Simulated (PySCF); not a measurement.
# Geometry relaxation of GeSi2NH7

System: GeSi2NH7.
Method: PBE0-D3(BJ)/def2-SVP geometry optimisation, gas phase (PySCF 2.14.0).

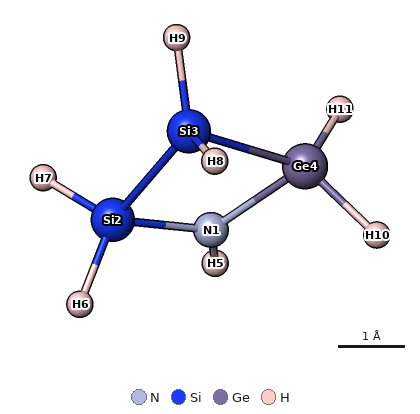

*The structure as given in the input (ball-and-stick view, seen at a tilt; atoms are numbered from 1 in the order of the input). Sticks mark near contacts.*

Bond lengths as drawn: Ge–H 1.50 to 1.52 Å, Ge–N 1.92 Å, Ge–Si 2.43 Å, H–N 0.98 Å, H–Si 1.44 to 1.47 Å, N–Si 1.74 Å and Si–Si 2.33 Å.

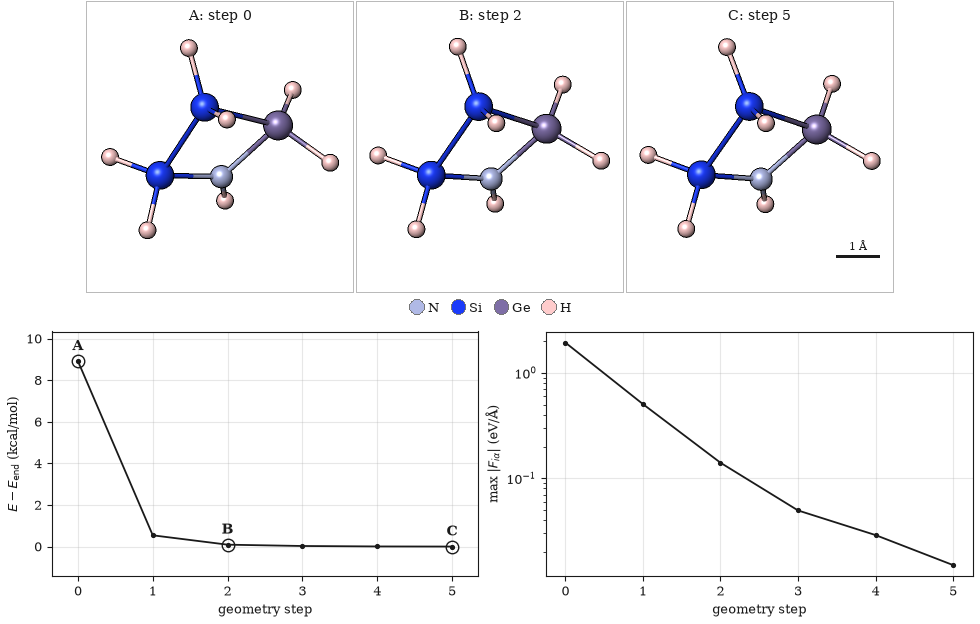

*Frames of the relaxation (ball-and-stick view, seen at a tilt) above the curves, on which the letters mark them (steps are counted from 0).*

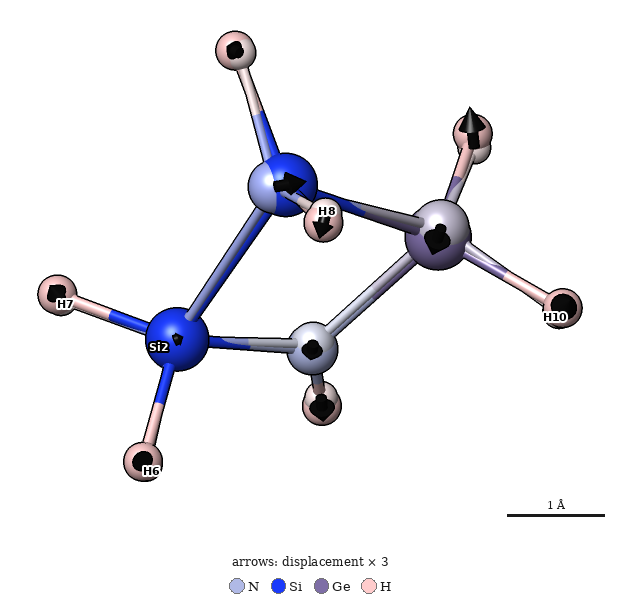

*Start (faint) and end (solid) with the displacements as black arrows, magnified 3 times (ball-and-stick view, seen at a tilt). The two geometries are laid on each other by the best rigid fit.*

The largest move after the best rigid fit is that of H11, 0.15 Å. Largest moves by element: H 0.15 Å, Ge 0.14 Å, Si 0.12 Å, N 0.08 Å. Among the contacts that change: N1–Ge4 1.915 → 1.863 Å, Si3–H9 1.442 → 1.494 Å, Ge4–H11 1.503 → 1.546 Å, Si2–H7 1.461 → 1.500 Å. Among the angles that change: Si3–Ge4–H10 127.3° → 118.7°, N1–Ge4–H10 103.6° → 112.0°, Ge4–Si3–H8 109.3° → 115.4°. Over 5 geometry steps the energy falls by 8.92 kcal/mol. Largest force component: 1.9 eV/Å at the start, 0.015 eV/Å at the end. (Atoms are counted from 1 in the order of the input.)

The input that produced these results follows, with the program's output.

## Input
```
{"job": {"xc": "PBE0", "basis": "def2-SVP", "d3": "d3bj", "grid": 1, "shake": 0.01, "kind": "geom"}, "charge": 0, "multiplicity": 1}
N      0.693590    -1.066240     0.063450
Si    -1.038730    -1.077920     0.264870
Si    -0.990240     1.231770    -0.064870
Ge     1.367330     0.697260    -0.258930
H      1.229750    -1.883540     0.095390
H     -1.455950    -1.550940     1.589170
H     -1.721830    -1.875550    -0.750180
H     -1.179480     2.204280     1.022230
H     -1.475960     1.880160    -1.257630
H      2.440790     0.868530     0.801870
H      2.168830     0.546350    -1.521030
```

The first line tells a small driver script what to run in PySCF; the rest is the geometry in Å.

Launched with:
```bash
OMP_NUM_THREADS=1 python <driver script> task.json out
```

## Log
```
step   0  E = -2713.90284755  max force = 0.037669
step   1  E = -2713.91619356  max force = 0.009829
step   2  E = -2713.91691132  max force = 0.002730
step   3  E = -2713.91701261  max force = 0.000962
step   4  E = -2713.91704657  max force = 0.000562
step   5  E = -2713.91705535  max force = 0.000292
optimisation converged
```

## Trajectory as extended XYZ (Å, eV, eV/Å), 6 frames, from step=0 to step=5
```
11
Properties=species:S:1:pos:R:3:forces:R:3 step=0 energy=-73849.05800
N     0.6936   -1.0662    0.0635   -1.3338   1.9370  -0.0953
Si   -1.0387   -1.0779    0.2649    1.2652   0.2625  -0.0746
Si   -0.9902    1.2318   -0.0649    0.9573   0.1451   0.3858
Ge    1.3673    0.6973   -0.2589   -0.7743  -1.7178   0.5343
H     1.2297   -1.8835    0.0954    1.2186  -1.5228   0.0495
H    -1.4560   -1.5509    1.5892   -0.4123  -0.1077   0.5233
H    -1.7218   -1.8756   -0.7502   -0.5761  -0.3018  -0.4599
H    -1.1795    2.2043    1.0222   -0.2357   0.1356   0.4961
H    -1.4760    1.8802   -1.2576   -0.5203   0.2749  -0.9457
H     2.4408    0.8685    0.8019    0.1875   0.5467   0.5011
H     2.1688    0.5464   -1.5210    0.2239   0.3484  -0.9146
11
Properties=species:S:1:pos:R:3:forces:R:3 step=1 energy=-73849.42117
N     0.7011   -1.1346    0.0685    0.0271  -0.4684   0.0457
Si   -1.0320   -1.0526    0.2652    0.0796  -0.0144  -0.0286
Si   -0.8855    1.2774   -0.0687    0.0562   0.2003  -0.1256
Ge    1.3901    0.5620   -0.2591    0.5054  -0.0699   0.0029
H     1.2571   -1.9928    0.1044   -0.1618   0.3131  -0.0039
H    -1.5386   -1.4914    1.6083   -0.0023   0.0273  -0.0184
H    -1.8138   -1.8248   -0.7576   -0.0128   0.0371   0.0153
H    -1.1432    2.1890    1.0858   -0.0385  -0.0360   0.0462
H    -1.4501    1.8999   -1.3071   -0.0563  -0.0928   0.0286
H     2.3967    0.9671    0.8713   -0.1836  -0.0100  -0.2611
H     2.1598    0.5729   -1.6262   -0.2130   0.1138   0.2989
11
Properties=species:S:1:pos:R:3:forces:R:3 step=2 energy=-73849.44070
N     0.7047   -1.1520    0.0705   -0.0152  -0.0207  -0.0139
Si   -1.0267   -1.0485    0.2641    0.0104   0.0204  -0.0381
Si   -0.8727    1.2791   -0.0773    0.0525   0.0971  -0.0193
Ge    1.4023    0.5500   -0.2557    0.0545  -0.1404   0.0730
H     1.2538   -2.0063    0.1087    0.0001   0.0584   0.0092
H    -1.5418   -1.4721    1.6073    0.0021   0.0014   0.0046
H    -1.8215   -1.8092   -0.7554   -0.0039  -0.0006   0.0000
H    -1.1482    2.1714    1.0897   -0.0152  -0.0160   0.0057
H    -1.4546    1.8875   -1.3120   -0.0344  -0.0529   0.0021
H     2.3959    0.9714    0.8531   -0.0058   0.0152  -0.0150
H     2.1503    0.6007   -1.6081   -0.0451   0.0380  -0.0084
11
Properties=species:S:1:pos:R:3:forces:R:3 step=3 energy=-73849.44346
N     0.7052   -1.1564    0.0726   -0.0143   0.0312  -0.0215
Si   -1.0258   -1.0443    0.2618   -0.0349   0.0175  -0.0169
Si   -0.8656    1.2820   -0.0794    0.0404   0.0494   0.0156
Ge    1.4076    0.5414   -0.2504   -0.0134  -0.0481   0.0495
H     1.2539   -2.0087    0.1127    0.0299  -0.0173   0.0134
H    -1.5442   -1.4642    1.6050    0.0046  -0.0083   0.0032
H    -1.8234   -1.8018   -0.7579    0.0042  -0.0063  -0.0008
H    -1.1502    2.1684    1.0899   -0.0107  -0.0062  -0.0031
H    -1.4594    1.8765   -1.3141   -0.0149  -0.0257  -0.0097
H     2.4028    0.9681    0.8514    0.0142   0.0059   0.0180
H     2.1405    0.6111   -1.6067   -0.0052   0.0080  -0.0476
11
Properties=species:S:1:pos:R:3:forces:R:3 step=4 energy=-73849.44438
N     0.7042   -1.1579    0.0751    0.0009   0.0233  -0.0188
Si   -1.0274   -1.0402    0.2600   -0.0289   0.0064   0.0009
Si   -0.8599    1.2861   -0.0789    0.0201   0.0113   0.0237
Ge    1.4111    0.5364   -0.2455   -0.0108   0.0041   0.0094
H     1.2536   -2.0097    0.1178    0.0152  -0.0197   0.0119
H    -1.5473   -1.4622    1.6023    0.0023  -0.0081  -0.0004
H    -1.8231   -1.7974   -0.7616    0.0027  -0.0022  -0.0013
H    -1.1529    2.1708    1.0894   -0.0075   0.0000  -0.0051
H    -1.4606    1.8683   -1.3160    0.0018  -0.0070  -0.0102
H     2.4121    0.9625    0.8520    0.0053  -0.0027   0.0101
H     2.1318    0.6154   -1.6096   -0.0010  -0.0055  -0.0202
11
Properties=species:S:1:pos:R:3:forces:R:3 step=5 energy=-73849.44462
N     0.7030   -1.1575    0.0770    0.0045   0.0021  -0.0113
Si   -1.0294   -1.0379    0.2594   -0.0081   0.0004   0.0065
Si   -0.8569    1.2888   -0.0771    0.0048  -0.0020   0.0150
Ge    1.4125    0.5350   -0.2433   -0.0004   0.0131  -0.0063
H     1.2526   -2.0096    0.1218    0.0000  -0.0055   0.0084
H    -1.5502   -1.4639    1.6002    0.0003  -0.0045  -0.0017
H    -1.8225   -1.7946   -0.7646   -0.0009   0.0023  -0.0015
H    -1.1549    2.1746    1.0887   -0.0049   0.0018  -0.0037
H    -1.4574    1.8650   -1.3174    0.0065  -0.0001  -0.0062
H     2.4176    0.9581    0.8521    0.0000  -0.0032   0.0019
H     2.1270    0.6140   -1.6119   -0.0018  -0.0043  -0.0013
```

## Key numbers

```tsv
quantity	value
outcome	converged
total energy	−2713.917055 hartree
dipole moment	0.63 D
point group	Cs
hardware	1 CPU thread, shared host
wall time	38 s
peak memory	0.5 GiB
```

Hardware used: one thread of Arm Neoverse V1. The machine was shared with other jobs.
